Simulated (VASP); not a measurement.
# PbO under strain

How do the gap and the pressure of PbO answer to a change of volume or shape? All runs use LDA. Left out of this account: 1 further run (self-consistent run: a reference on another mesh). The start is a cell from a database of measured crystal structures.

Calculated with VASP 6.6.1; LDA; plane waves and PAW (Pb_d, O).

The database entry behind the starting cell differs from later determinations by our own check (old inner coordinates, kX units), so it need not match the best structure at ambient conditions.

### 1. The structure

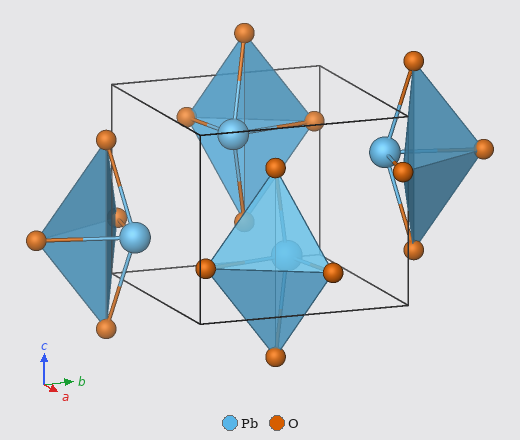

Start, viewed slightly off an axis; lead blue, oxygen orange. Some periodic images of atoms are drawn too.

As a file:

```cif
data_structure
_symmetry_space_group_name_H-M 'Pbcm'
_symmetry_Int_Tables_number 57
_cell_length_a 5.8760
_cell_length_b 5.4760
_cell_length_c 4.7430
_cell_angle_alpha 90.000
_cell_angle_beta 90.000
_cell_angle_gamma 90.000
_cell_volume 152.62
loop_
_atom_site_label
_atom_site_type_symbol
_atom_site_symmetry_multiplicity
_atom_site_Wyckoff_symbol
_atom_site_fract_x
_atom_site_fract_y
_atom_site_fract_z
_atom_site_occupancy
Pb1 Pb 4 d 0.23100 0.01400 0.25000 1
O1 O 4 d 0.86800 0.08200 0.25000 1
```

### 2. Bands, cell as listed

Levels along the symmetry lines show where the bands peak and cross; KPOINTS_OPT computes them in the converged potential. LDA, the lowest rung, knows the local density alone.

Input file INCAR:

```
SYSTEM = PbO
PREC = Accurate
ENCUT = 520
EDIFF = 1E-06
NELM = 100
ISMEAR = -1
SIGMA = 0.05
LREAL = .FALSE.
ALGO = Normal
GGA = CA
NBANDS = 61
LORBIT = 11
LWAVE = .FALSE.
LCHARG = .FALSE.
KPAR = 8
```

Input file POSCAR:

```
PbO
1.0
    5.8760000000      0.0000000000      0.0000000000
    0.0000000000      5.4760000000      0.0000000000
    0.0000000000      0.0000000000      4.7430000000
Pb O
4 4
Direct
    0.2310000000      0.0140000000      0.2500000000
    0.7690000000      0.9860000000      0.7500000000
    0.2310000000      0.4860000000      0.7500000000
    0.7690000000      0.5140000000      0.2500000000
    0.8680000000      0.0820000000      0.2500000000
    0.1320000000      0.9180000000      0.7500000000
    0.8680000000      0.4180000000      0.7500000000
    0.1320000000      0.5820000000      0.2500000000
```

Input file KPOINTS:

```
Automatic mesh
0
Gamma
4 5 5
0 0 0
```

Input file KPOINTS_OPT:

```
Line mode
12
Line-mode
Reciprocal
  0.00000000   0.00000000   0.00000000 GAMMA
  0.00000000   0.00000000  -0.50000000 X

  0.00000000   0.00000000  -0.50000000 X
  0.00000000  -0.50000000  -0.50000000 S

  0.00000000  -0.50000000  -0.50000000 S
  0.00000000  -0.50000000   0.00000000 Y

  0.00000000  -0.50000000   0.00000000 Y
  0.00000000   0.00000000   0.00000000 GAMMA

  0.00000000   0.00000000   0.00000000 GAMMA
 -0.50000000   0.00000000   0.00000000 Z

 -0.50000000   0.00000000   0.00000000 Z
 -0.50000000   0.00000000  -0.50000000 U

 -0.50000000   0.00000000  -0.50000000 U
 -0.50000000  -0.50000000  -0.50000000 R

 -0.50000000  -0.50000000  -0.50000000 R
 -0.50000000  -0.50000000   0.00000000 T

 -0.50000000  -0.50000000   0.00000000 T
 -0.50000000   0.00000000   0.00000000 Z

  0.00000000  -0.50000000   0.00000000 Y
 -0.50000000  -0.50000000   0.00000000 T

 -0.50000000   0.00000000  -0.50000000 U
  0.00000000   0.00000000  -0.50000000 X

  0.00000000  -0.50000000  -0.50000000 S
 -0.50000000  -0.50000000  -0.50000000 R
```

Potentials, in the order of the species: Pb_d and O (LDA family, release 64).

Command:

```
mpirun -np 8 vasp_std
```

The program printed:

```text
[banner, memory and clock lines left out]
running    8 mpi-ranks, on    1 nodes
 distrk:  each k-point on    1 cores,    8 groups
 distr:  one band on    1 cores,    1 groups

 POSCAR found type information on POSCAR PbO
 POSCAR found :  2 types and       8 ions
|                                                                             |
|           W    W    AA    RRRRR   N    N  II  N    N   GGGG   !!!           |
|           W    W   A  A   R    R  NN   N  II  NN   N  G    G  !!!           |
|           W    W  A    A  R    R  N N  N  II  N N  N  G       !!!           |
|           W WW W  AAAAAA  RRRRR   N  N N  II  N  N N  G  GGG   !            |
|           WW  WW  A    A  R   R   N   NN  II  N   NN  G    G                |
|           W    W  A    A  R    R  N    N  II  N    N   GGGG   !!!           |
|                                                                             |
|     For optimal performance we recommend to set                             |
|       NCORE = 2 up to number-of-cores-per-socket                            |
|     NCORE specifies how many cores store one orbital (NPAR=cpu/NCORE).      |
|     This setting can greatly improve the performance of VASP for DFT.       |
|     The default, NCORE=1 might be grossly inefficient on modern             |
|     multi-core architectures or massively parallel machines. Do your        |
|     Unfortunately you need to use the default for GW and RPA                |
|     calculations (for HF NCORE is supported but not extensively tested      |
|     yet).                                                                   |
|                                                                             |

 LDA part: xc-table for (Slater(with rela. corr.)+CA(PZ))
 , standard interpolation
 POSCAR, INCAR and KPOINTS ok, starting setup
 FFT: planning ... GRIDC
 FFT: planning ... GRID_SOFT
 FFT: planning ... GRID
 WAVECAR not read
 entering main loop
       N       E                     dE             d eps       ncg     rms          rms(c)
DAV:   1     0.110162080705E+04    0.11016E+04   -0.36326E+04  3294   0.159E+03
DAV:   2     0.139522832210E+03   -0.96210E+03   -0.89310E+03  3366   0.466E+02
DAV:   3    -0.429362034644E+02   -0.18246E+03   -0.17049E+03  3799   0.214E+02
DAV:   4    -0.565318733374E+02   -0.13596E+02   -0.13386E+02  4068   0.606E+01
DAV:   5    -0.569556043271E+02   -0.42373E+00   -0.42332E+00  3860   0.113E+01    0.166E+01
DAV:   6    -0.488683960095E+02    0.80872E+01   -0.21109E+01  4989   0.353E+01    0.804E+00
DAV:   7    -0.483693185608E+02    0.49908E+00   -0.44949E+00  4091   0.120E+01    0.346E+00
DAV:   8    -0.482350860542E+02    0.13423E+00   -0.10434E+00  3743   0.425E+00    0.795E-01
DAV:   9    -0.482203064526E+02    0.14780E-01   -0.34712E-02  4919   0.162E+00    0.305E-01
DAV:  10    -0.482217774715E+02   -0.14710E-02   -0.16059E-02  4362   0.916E-01    0.118E-01
DAV:  11    -0.482214850844E+02    0.29239E-03   -0.13977E-03  5466   0.398E-01    0.753E-02
DAV:  12    -0.482214180804E+02    0.67004E-04   -0.39894E-04  4754   0.166E-01    0.315E-02
DAV:  13    -0.482214107268E+02    0.73536E-05   -0.95603E-05  4194   0.512E-02    0.543E-03
DAV:  14    -0.482214110911E+02   -0.36426E-06   -0.29244E-06  3567   0.982E-03
   1 F= -.48221411E+02 E0= -.48221411E+02  d E =-.371136E-08
 Start KPOINTS_OPT (optional k-point list driver)
k-point batch [1-27\144]
       N       E                     dE             ncg
DAV:   1     0.171840616475E+05   -0.23223E+05     3299
DAV:   2    -0.791468937113E+04   -0.25099E+05     3294
DAV:   3    -0.124433481084E+05   -0.45287E+04     3844
DAV:   4    -0.127718329040E+05   -0.32848E+03     4036
DAV:   5    -0.127827480408E+05   -0.10915E+02     4036
DAV:   6    -0.127833130066E+05   -0.56497E+00     4216
DAV:   7    -0.127833447008E+05   -0.31694E-01     4764
DAV:   8    -0.127833451365E+05   -0.43576E-03     4619
DAV:   9    -0.127833451410E+05   -0.44936E-05     2724
DAV:  10    -0.127833451416E+05   -0.57242E-06     2359
[...]
k-point batch [136-144\144]
       N       E                     dE             ncg
DAV:   1     0.409473849202E+05   -0.14513E+05     1103
DAV:   2     0.325265628290E+05   -0.84208E+04     1098
DAV:   3     0.309841744640E+05   -0.15424E+04     1291
DAV:   4     0.308666289506E+05   -0.11755E+03     1348
DAV:   5     0.308629086797E+05   -0.37203E+01     1285
DAV:   6     0.308626971008E+05   -0.21158E+00     1380
DAV:   7     0.308626867183E+05   -0.10382E-01     1579
DAV:   8     0.308626866120E+05   -0.10632E-03     1548
DAV:   9     0.308626866104E+05   -0.15846E-05      999
DAV:  10     0.308626866102E+05   -0.13132E-06      684
```

Run time: 62 s. Hardware: 8 MPI ranks of Intel Xeon 6975P-C (Granite Rapids), shared host; peak memory 3.8 GiB.

Lines that name or quote the potential files are left out of all logs, and their timing lines are given in words.

OUTCAR, selected parts (step 2):

```text
ion  position               nearest neighbor table
   1  0.231  0.014  0.250-   5 2.17   8 2.44   6 2.50   6 2.50   3 3.51   3 3.51   2 3.61   2 3.61
                             3 3.74   3 3.74   4 3.86   4 3.86   2 3.95   2 3.95
   2  0.769  0.986  0.750-   6 2.17   7 2.44   5 2.50   5 2.50   4 3.51   4 3.51   1 3.61   1 3.61
                             4 3.74   4 3.74   3 3.86   3 3.86   1 3.95   1 3.95
   3  0.231  0.486  0.750-   7 2.17   6 2.44   8 2.50   8 2.50   1 3.51   1 3.51   4 3.61   4 3.61
                             1 3.74   1 3.74   2 3.86   2 3.86   4 3.95   4 3.95
   4  0.769  0.514  0.250-   8 2.17   5 2.44   7 2.50   7 2.50   2 3.51   2 3.51   3 3.61   3 3.61
                             2 3.74   2 3.74   1 3.86   1 3.86   3 3.95   3 3.95
   5  0.868  0.082  0.250-   1 2.17   4 2.44   2 2.50   2 2.50
   6  0.132  0.918  0.750-   2 2.17   3 2.44   1 2.50   1 2.50
   7  0.868  0.418  0.750-   3 2.17   2 2.44   4 2.50   4 2.50
   8  0.132  0.582  0.250-   4 2.17   1 2.44   3 2.50   3 2.50

  LATTYP: Found a simple orthorhombic cell.
 ALAT       =     4.7430000000
 B/A-ratio  =     1.1545435378
 C/A-ratio  =     1.2388783470

 Subroutine GETGRP returns: Found  8 space group operations
 (whereof  2 operations were pure point group operations)

The static configuration has the point symmetry S_2 .
 The point group associated with its full space group is D_2h.

 Found     27 irreducible k-points:

   k-points           NKPTS =     27   k-points in BZ     NKDIM =     27   number of bands    NBANDS=     61

   dimension x,y,z NGX =    48 NGY =   42 NGZ =   36
   dimension x,y,z NGXF=    96 NGYF=   84 NGZF=   72

   ENCUT  =  520.0 eV  38.22 Ry    6.18 a.u.  10.93 10.18  8.82*2*pi/ulx,y,z

   NELECT =      80.0000    total number of electrons

 k-points in reciprocal lattice and weights: Automatic mesh
   0.00000000  0.00000000  0.00000000       0.010
   0.25000000  0.00000000  0.00000000       0.020
   0.50000000  0.00000000  0.00000000       0.010
   0.00000000  0.20000000  0.00000000       0.020
   0.25000000  0.20000000  0.00000000       0.040
   0.50000000  0.20000000  0.00000000       0.020
   0.00000000  0.40000000  0.00000000       0.020
   0.25000000  0.40000000  0.00000000       0.040
   0.50000000  0.40000000  0.00000000       0.020
[...]
0.25000000  0.40000000  0.40000000       0.080
   0.50000000  0.40000000  0.40000000       0.040

 average (electrostatic) potential at core
       1 -91.1927       2 -91.1927       3 -91.1927       4 -91.1927       5 -70.0954
       6 -70.0954       7 -70.0954       8 -70.0954

 E-fermi :   5.4403

 k-point     1 :       0.0000    0.0000    0.0000
  band No.  band energies     occupation
    ...
     36       3.0452      2.00000
     37       3.0924      2.00000
     38       3.4689      2.00000
     39       4.1361      2.00000
     40       4.4883      2.00000
     41       8.0069      0.00000
     42       8.5193      0.00000
     43       8.8311      0.00000
     44       9.1867      0.00000
     45       9.3772      0.00000
    ...

 k-point     2 :       0.2500    0.0000    0.0000
  band No.  band energies     occupation
    ...
     36       3.1721      2.00000
     37       3.3405      2.00000
     38       3.4441      2.00000
     39       4.3156      2.00000
     40       4.4035      2.00000
     41       7.2126      0.00000
     42       8.1435      0.00000
     43       8.2595      0.00000
     44       9.7883      0.00000
     45      10.2036      0.00000
    ...

 k-point     3 :       0.5000    0.0000    0.0000
  band No.  band energies     occupation
    ...
     36       3.1982      2.00000
     37       3.4172      2.00000
     38       3.8343      2.00000
     39       3.9428      2.00000
     40       4.5017      2.00000
     41       7.2210      0.00000
     42       7.4079      0.00000
     43       7.8054      0.00000
     44       9.5523      0.00000
     45      10.3965      0.00000
    ...

  Total        0.0347498     -7.5099100     -5.3351158      0.0000000      0.0000000      0.0000000
  in kB        0.3648082    -78.8400634    -56.0087764      0.0000000      0.0000000      0.0000000
  external PRESSURE =     -44.8280105 kB  Pullay stress =       0.0000000 kB

  energy-cutoff  :      520.00
  volume of cell :      152.62
      direct lattice vectors                 reciprocal lattice vectors
     5.876000000  0.000000000  0.000000000     0.170183799  0.000000000  0.000000000
     0.000000000  5.476000000  0.000000000     0.000000000  0.182615047  0.000000000
     0.000000000  0.000000000  4.743000000     0.000000000  0.000000000  0.210837023

 POSITION                                       TOTAL-FORCE (eV/Angst)
 -----------------------------------------------------------------------------------
      1.35736      0.07666      1.18575        -0.197978     -1.033762      0.000000
      4.51864      5.39934      3.55725         0.197978      1.033762      0.000000
      1.35736      2.66134      3.55725        -0.197978      1.033762     -0.000000
      4.51864      2.81466      1.18575         0.197978     -1.033762      0.000000
      5.10037      0.44903      1.18575        -0.594221      0.366503      0.000000
      0.77563      5.02697      3.55725         0.594221     -0.366503      0.000000
      5.10037      2.28897      3.55725        -0.594221     -0.366503      0.000000
      0.77563      3.18703      1.18575         0.594221      0.366503     -0.000000
 -----------------------------------------------------------------------------------
    total drift:                                0.000000      0.000000     -0.000000

  FREE ENERGIE OF THE ION-ELECTRON SYSTEM (eV)
  ---------------------------------------------------
  free  energy   TOTEN  =       -48.2214110911 eV

  energy  without entropy=      -48.2214110874  energy(sigma->0) =      -48.22141109

 total charge
# of ion       s       p       d       tot
------------------------------------------
    1        1.399   0.606   9.869  11.874
    2        1.399   0.606   9.869  11.874
    3        1.399   0.606   9.869  11.874
    4        1.399   0.606   9.869  11.874
    5        1.566   3.345   0.000   4.911
    6        1.566   3.345   0.000   4.911
    7        1.566   3.345   0.000   4.911
    8        1.566   3.345   0.000   4.911
--------------------------------------------------
tot         11.859  15.802  39.475  67.137

[... 3 further parts left out ...]
```

Spin-orbit coupling is off here; with elements this heavy it splits and shifts levels by tenths of an eV or more. At this level the cell is under a tension of 4.5 GPa, so at these settings it is away from equilibrium.

Numbers from this step:

```
SCF cycles                        : 14
electrons                         : 80
bands                             : 61
irreducible k-points              : 27
symmetry operations               : 8
free energy (TOTEN)               : -48.22 eV
Fermi energy                      : 5.440 eV
pressure                          : -4.483 GPa
metallic                          : no
least gap on mesh and path        : 1.812 eV
least direct gap on mesh and path : 2.096 eV
valence top at k                  : -0.5, -0.1364, 0
conduction bottom at k            : 0.5, 0.4, 0.4
least direct gap at k             : 0.5, 0.4, 0.4
```

Electronic bands along the path, in eV, zero at the valence-band top; v1 is the highest filled band, c1 the lowest empty one:

| point | v4 | v3 | v2 | v1 | c1 | c2 | c3 | c4 |
| --- | --- | --- | --- | --- | --- | --- | --- | --- |
| Γ | -1.41 | -1.04 | -0.37 | -0.02 | 3.50 | 4.01 | 4.32 | 4.68 |
| X | -0.72 | -0.72 | -0.17 | -0.17 | 4.11 | 4.11 | 4.65 | 4.65 |
| S | -0.64 | -0.64 | -0.64 | -0.64 | 3.17 | 3.17 | 3.17 | 3.17 |
| Y | -0.76 | -0.76 | -0.10 | -0.10 | 3.63 | 3.63 | 4.68 | 4.68 |
| Γ | -1.41 | -1.04 | -0.37 | -0.02 | 3.50 | 4.01 | 4.32 | 4.68 |
| Z | -1.09 | -0.67 | -0.56 | -0.01 | 2.71 | 2.90 | 3.30 | 5.05 |
| U | -0.51 | -0.51 | -0.41 | -0.41 | 3.22 | 3.22 | 3.37 | 3.37 |
| R | -0.55 | -0.55 | -0.55 | -0.55 | 2.39 | 2.39 | 2.39 | 2.39 |
| T | -0.55 | -0.55 | -0.43 | -0.43 | 3.07 | 3.07 | 3.80 | 3.80 |
| Z | -1.09 | -0.67 | -0.56 | -0.01 | 2.71 | 2.90 | 3.30 | 5.05 |
| jump to Y | -0.76 | -0.76 | -0.10 | -0.10 | 3.63 | 3.63 | 4.68 | 4.68 |
| T | -0.55 | -0.55 | -0.43 | -0.43 | 3.07 | 3.07 | 3.80 | 3.80 |
| jump to U | -0.51 | -0.51 | -0.41 | -0.41 | 3.22 | 3.22 | 3.37 | 3.37 |
| X | -0.72 | -0.72 | -0.17 | -0.17 | 4.11 | 4.11 | 4.65 | 4.65 |
| jump to S | -0.64 | -0.64 | -0.64 | -0.64 | 3.17 | 3.17 | 3.17 | 3.17 |
| R | -0.55 | -0.55 | -0.55 | -0.55 | 2.39 | 2.39 | 2.39 | 2.39 |

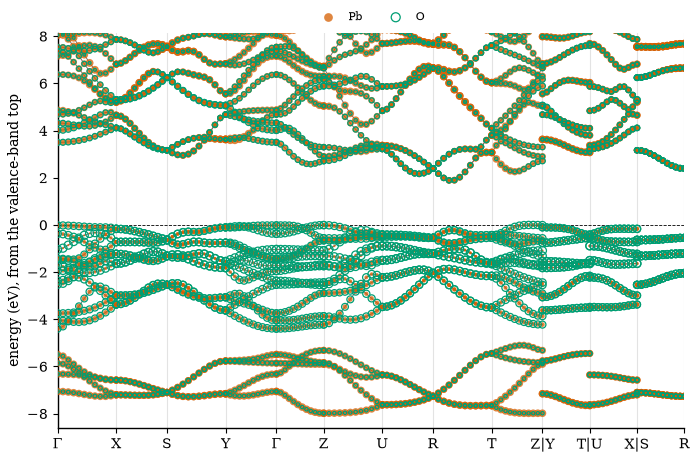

Electronic bands along the path; dots are coloured as in the legend, and their area grows with the weight.

Force by atom:

| atom | x (eV/Å) | y (eV/Å) | z (eV/Å) | size |
| --- | --- | --- | --- | --- |
| Pb1 | -0.20 | -1.03 | 0.00 | 1.05 |
| Pb2 | 0.20 | 1.03 | 0.00 | 1.05 |
| Pb3 | -0.20 | 1.03 | 0.00 | 1.05 |
| Pb4 | 0.20 | -1.03 | 0.00 | 1.05 |
| O5 | -0.59 | 0.37 | 0.00 | 0.70 |
| O6 | 0.59 | -0.37 | 0.00 | 0.70 |
| O7 | -0.59 | -0.37 | 0.00 | 0.70 |
| O8 | 0.59 | 0.37 | 0.00 | 0.70 |

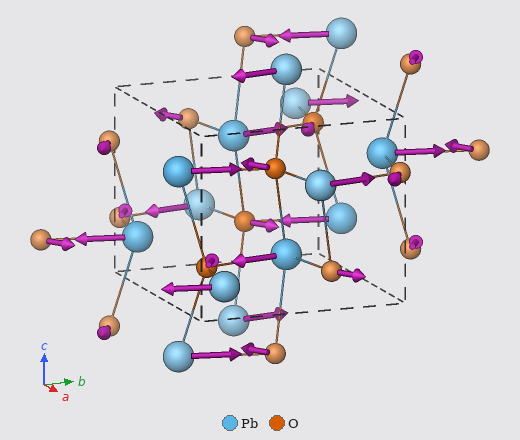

Force as arrows, the longest 1.05 eV/Å. Some periodic images of atoms are drawn too.

The gap is 1.81 eV, indirect.

[end of part 1 of 4]

[Lines on the potential files, build, host, timing and source positions are cut from VASP's logs without a mark.]

[Logs are printed without paths, hosts, clocks, repeated set-up lines and the standing remarks that a program may print on its own settings, such as how far it seeks lower states.]

[Hosts, paths, dates, database ids (printed as entryN), source tags and the programs' standing remarks are cut or masked in the printed files.]

[A measured line is paired with the nearest computed mode of its activity, which favours agreement.]

[In band tables of VASP the shares of atoms and orbitals are scaled to a sum of 1 inside the atoms' spheres.]
